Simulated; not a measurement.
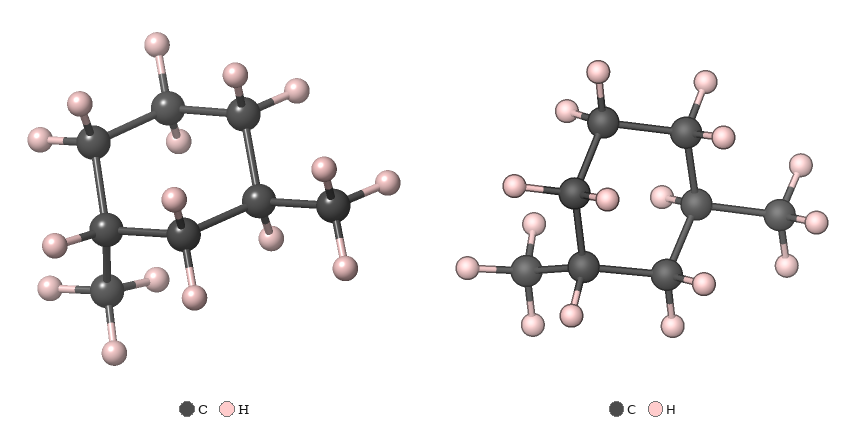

Figure made from data computed with an electronic-structure code.

Two views of one molecule.

State: charge +1, doublet. Geometry: the geometry of the neutral molecule.

What does the picture show?

Formula C₈H₁₆⁺. It is an open-shell species. Coordination: 8 C tetrahedral.

Time and hardware: the PBE-D4/def2-TZVPP run behind this took 15 s (wall time) on one NVIDIA H100 GPU, with 4 threads of AMD EPYC 7R13. Shared host and GPU; development build.
